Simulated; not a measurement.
RbRe: single-point calculation

The run: single-point calculation of RbRe (Pmma, 4 atoms in the cell). Method and program: DFT, PBE, plane waves, PAW, no spin polarisation.

The structure was built on a prototype by a generator; it need not be a known phase. Some settings of this run were made unusual or wrong on purpose.

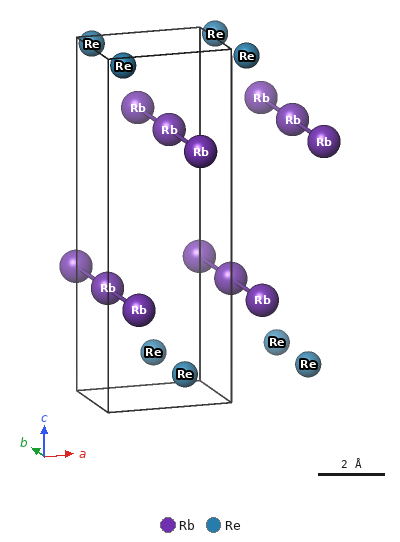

Fig. 1: The input geometry (ball-and-stick view of the cell of the calculation, repeated 2 × 2 × 1, seen slightly off an axis). Near neighbours in the crystal (not all of them lie inside the picture): Rb has 2 Rb at 3.00 Å; Re has 2 Re at 2.36 Å.

### Input file
```yaml
crystal:
  lattice:
    - [3.9994561347, 0.0, 0.0]
    - [0.0, 2.997365883, 0.0]
    - [0.0, 0.0, 11.1699296499]
  atoms:
    - { symbol: Rb, position: [0.75, 0.0, 0.7175705795] }
    - { symbol: Rb, position: [0.25, 0.0, 0.2824294205] }
    - { symbol: Re, position: [0.75, 0.5, 0.056115052] }
    - { symbol: Re, position: [0.25, 0.5, 0.943884948] }
basis:
  ecutwfc: "80 eV"
kpoints:
  mp_grid: { grid: [12, 16, 4] }
hamiltonian:
  xc: pbe
scf:
  occupations: { method: gaussian, width: 0.1 }
  max_iter: 100
output:
  forces: true
  eigenvalues: true
  stress: true
```

Launch command:
```bash
dft run input.yaml --threads 1 --pin off --max-ram 2560MiB --backend cpu --events-out ev --progress --plain --runs-dir out
```

### Log
```
Warning: basis.ecutwfc = 80 eV is below the records' recommended 420 eV, and the density's cutoff is lower with it unless basis.ecutrho_ratio is high enough to keep the records' density cutoff: compare with a run at a higher cutoff
Engine: dft, x86_64-unknown-linux-gnu
Pseudopotentials: kind: paw
Pseudopotential: Rb, paw, valence charge 9, recommended cutoff 420 eV (normal), Rb.paw
Pseudopotential: Re, paw, valence charge 15, recommended cutoff 420 eV (normal), Re.paw
Functional definition: PBE
  parameter kappa = 0.804
  parameter beta = 0.06672455060314922
  exchange = pbe_x(kappa = kappa, mu = beta*pi^2/3)
  correlation = pbe_c(beta = beta)
Crystal: 4 atoms, lattice volume = 133.903 Å³
Basis set: ecut = 80 eV, 213 PW (Γ), exchange–correlation on 24×18×72 points (8 copies of the dense FFT grid, shifted against one another)
Bands: 29, of which v1, the nominal top of the filled ones, is band 24 counted from 1 (23 counted from 0)
Symmetry: 8 space group operations
Space group: Pmma (ITA 51), of the structure as read, at distance tolerance 5.1e-5 Å
k-points: 189 of 768
Non-local potential: Rb, projectors of the file, l = 0: 3, l = 1: 2, l = 2: 2
Non-local potential: Re, projectors of the file, l = 0: 3, l = 1: 2, l = 2: 2, l = 3: 1
PAW form: soft (Blöchl's): semilocal exchange-correlation on the pseudo side does not see the compensation charge
PAW one-centre angular grid: Rb, 110 points (default); XC on 64 Gauss nodes
PAW one-centre angular grid: Re, 590 points (default); XC on 64 Gauss nodes
Initial density: superposition of atomic densities (neutral atoms: chi_scale 0, normalization atom), corrected by the library's trained network
Initial wavefunctions: pseudopotential atomic-orbital guess
Functional: x = pbe(κ = 0.804, μ = 0.2195149727645171), c = pbe(β = 0.06672455060314922)
SCF iter   1: F=—  HF=-28018.024895 eV  |F-HF|=—  |Δ(HF+E_count)|=         —  Δρ=3.76e-1  dr2=4.56e2  ethr=1.77e-3  ⟨swp⟩=6.5  Hψ=24913  notcnv=0
preconditioner: auto → LDOS  [metal: Δε(μ)=0.002 eV  Ē_g=8.883 eV  σ=0.100 eV  W_gap=0.01  n_scr=24 (ndim 8)  ℏωp=17.0 eV  f_vac=0.135  D(μ)=3.00/eV (n_scr^D=16)  β→1.0]
SCF iter   2: F=—  HF=-27882.596409 eV  |F-HF|=—  |Δ(HF+E_count)|=    1.35e2  Δρ=6.83e-2  dr2=2.55e1  ethr=1.77e-3  ⟨swp⟩=8.7  Hψ=31484  notcnv=0  defer=73
SCF iter   3: F=—  HF=-27877.393751 eV  |F-HF|=—  |Δ(HF+E_count)|=    5.20e0  Δρ=1.64e-2  dr2=7.64e-1  ethr=1.77e-3  ⟨swp⟩=5.8  Hψ=17549  notcnv=0  defer=127
SCF iter   4: F=—  HF=-27877.253979 eV  |F-HF|=—  |Δ(HF+E_count)|=   1.40e-1  Δρ=7.26e-3  dr2=7.28e-1  ethr=1.59e-3  ⟨swp⟩=2.9  Hψ=12405  notcnv=0  defer=115
SCF iter   5: F=—  HF=-27877.171259 eV  |F-HF|=—  |Δ(HF+E_count)|=   8.27e-2  Δρ=2.00e-3  dr2=1.82e-2  ethr=1.52e-3  ⟨swp⟩=2.5  Hψ=6922  notcnv=0  defer=117
SCF iter   6: F=—  HF=-27877.167926 eV  |F-HF|=—  |Δ(HF+E_count)|=   3.33e-3  Δρ=5.09e-4  dr2=3.91e-3  ethr=3.79e-5  ⟨swp⟩=2.2  Hψ=7619  notcnv=0  defer=117
SCF iter   7: F=—  HF=-27877.167572 eV  |F-HF|=—  |Δ(HF+E_count)|=   3.54e-4  Δρ=1.41e-4  dr2=2.44e-4  ethr=8.15e-6  ⟨swp⟩=1.0  Hψ=5410  notcnv=0  defer=117
SCF iter   8: F=—  HF=-27877.167571 eV  |F-HF|=—  |Δ(HF+E_count)|=   1.24e-6  Δρ=5.01e-5  dr2=4.00e-5  ethr=5.09e-7  ⟨swp⟩=1.9  Hψ=6291  notcnv=0  defer=117
SCF iter   9: F=—  HF=-27877.175241 eV  |F-HF|=—  |Δ(HF+E_count)|=   7.67e-3  Δρ=1.68e-4  dr2=5.20e-5  ethr=8.33e-8  ⟨swp⟩=3.1  Hψ=11332  notcnv=0  defer=118
SCF iter  10: F=—  HF=-27877.175240 eV  |F-HF|=—  |Δ(HF+E_count)|=   9.12e-7  Δρ=1.38e-4  dr2=4.75e-5  ethr=8.33e-8  ⟨swp⟩=1.0  Hψ=5379  notcnv=0  defer=118
SCF iter  11: F=—  HF=-27877.175238 eV  |F-HF|=—  |Δ(HF+E_count)|=   2.32e-6  Δρ=8.63e-5  dr2=1.19e-5  ethr=8.33e-8  ⟨swp⟩=1.0  Hψ=5448  notcnv=0  defer=118
SCF iter  12: F=—  HF=-27877.175237 eV  |F-HF|=—  |Δ(HF+E_count)|=   9.90e-7  Δρ=2.29e-5  dr2=6.32e-7  ethr=2.48e-8  ⟨swp⟩=1.5  Hψ=5530  notcnv=0  defer=118
SCF iter  13: F=-27877.175237 eV  HF=-27877.175237 eV  |F-HF|=4.25e-9  |Δ(HF+E_count)|=   1.61e-8  Δρ=1.43e-6  dr2=6.18e-9  ethr=2.08e-10  ⟨swp⟩=10.3  Hψ=24402  notcnv=0
SCF 1 converged in 13 iterations: F = -27877.175237 eV  dr2 = 6.18e-9
  greatest PAW one-centre occupation: 1.218 electrons in one spin orbital (limit 2), on the Re atom at site 3 (counted from 0), in its partial waves of l = 1
```

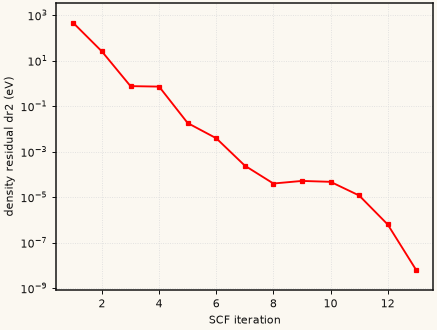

Fig. 2: Convergence of the self-consistent field: density residual dr2 against the SCF iteration. The residual falls almost steadily, with no more than small rises.

```
SCF converged after 13 iterations
Free energy (F): -27877.175237 eV
Harris-Foulkes:  -27877.175237 eV  (|F-HF|=4.25e-9)
Internal energy: -27877.166068 eV  (E = F + TS)
E sigma→0 (E₀):  -27877.170652 eV
Entropy (-TS):   -0.009168 eV (-2.292 meV/atom)
Fermi energy:    10.655017 eV
--- Per-component energies (eV) ---
  E_band       = -866.226255
  E_kinetic    = 1185.309857
  E_local      = -7255.102040  (includes V_loc(G=0)·N_el)
  E_nonlocal   = 295.980003
  E_hartree    = 2936.221955
  E_xc         = -963.230833
  E_vxc        = -776.694395  (∫ρ·V_xc dr)
  E_paw        = -22419.419658  (= ΣΔE_a)
  E_vpaw       = -188.188679  (= ΣTr[D̂ρ^β])
  E_aug_tail   = 0.030681  (compensation charges beyond the density's cutoff)
  E_ewald      = -1656.956033
  E_smearing   = -0.009168  (= −TS)
  E_closure    = -0.000000  (closes the sum)
  Σ components = -27877.175237   (vs F -27877.175237, Δ=0.00e0)
--- Forces (eV/Å), atoms counted from 1 ---
  atom   1  Rb    -0.00000000     0.00000000     1.00910312
  atom   2  Rb     0.00000000    -0.00000000    -1.00910312
  atom   3  Re     0.00000000    -0.00000000   -12.40525629
  atom   4  Re    -0.00000000     0.00000000    12.40525629
  max |Σ_I F_I| component: 0.00e0 eV/Å
--- Stress (GPa, compression-positive) ---
      -55.551790       0.000000       0.000000
        0.000000      14.221627      -0.000000
        0.000000      -0.000000     -30.678570
  P = ⅓ Tr σ = -24.0029 GPa (-240.029 kbar)
--- Band table (eV; the first three rows and the last of 189) ---
  k-point 0: bands = ["-94.5325", "-92.4850", "-41.8271", "-41.0808", "-40.8623", "-40.5252", "-40.1068", "-39.7246", "-21.3135", "-21.3073", "-2.5168", "-2.4352", "-2.1029", "-2.0270", "-0.9230", "-0.4215", "1.1764", "5.8302", "5.9140", "6.9855", "7.4381", "8.9276", "9.3995", "9.6398", "10.8249", "11.2937", "12.9328", "13.3683", "13.5031"]
  k-point 1: bands = ["-94.2463", "-92.4942", "-41.4710", "-41.0351", "-40.9470", "-40.4071", "-40.3324", "-38.8166", "-21.3106", "-21.3068", "-2.4058", "-2.3599", "-2.1700", "-2.0702", "-0.8546", "-0.4076", "1.2265", "5.7447", "6.0572", "7.1890", "7.3169", "8.8939", "9.5871", "9.6644", "10.6500", "11.3119", "12.9607", "13.7716", "13.9272"]
  k-point 2: bands = ["-94.7909", "-94.4014", "-42.3396", "-42.1833", "-42.1236", "-41.5783", "-41.2614", "-41.1928", "-21.3166", "-21.3128", "-2.7729", "-2.5818", "-2.3189", "-2.2402", "-1.2165", "-0.5020", "1.1247", "5.6554", "5.6982", "6.8313", "6.9581", "8.5035", "8.6915", "9.5822", "9.7331", "10.8554", "12.5361", "13.3846", "13.5284"]
  k-point 188: bands = ["-95.8482", "-95.8482", "-44.0306", "-44.0306", "-43.5475", "-43.5475", "-42.2609", "-42.2609", "-20.8982", "-20.8982", "-4.4683", "-4.4683", "-2.5621", "-2.5621", "-2.0881", "-2.0881", "5.3090", "5.3090", "5.4995", "5.4995", "8.1228", "8.1228", "9.2610", "9.2610", "11.7149", "11.7149", "12.4904", "12.4904", "14.7995"]
```

### Outcome

| quantity | value |
| --- | --- |
| outcome | converged |
| space group (tolerance 0.01 Å) | Pmma (51) |
| electrons treated | 48 |
| free energy | −27877.1752 eV |
| Fermi energy | 10.655 eV |
| gap on the k-point mesh | none (metallic) |
| pressure | −24.00 GPa |
| largest force (length of the vector) | 12.405 eV/Å |
| hardware | 1 thread of Intel Xeon (Granite Rapids), 192 GiB of memory available, shared host |
| wall time | 4 s |
| peak memory | 0.37 GiB |

A setting was made wrong on purpose: a cutoff far too low (`basis.ecutwfc`). The plane-wave basis is far from complete, so energies, forces and above all the stress are wrong. The run converged all the same; its numbers are those of the faulty input and shouldn't be used. The program warns: the cutoff is below the recommended one.
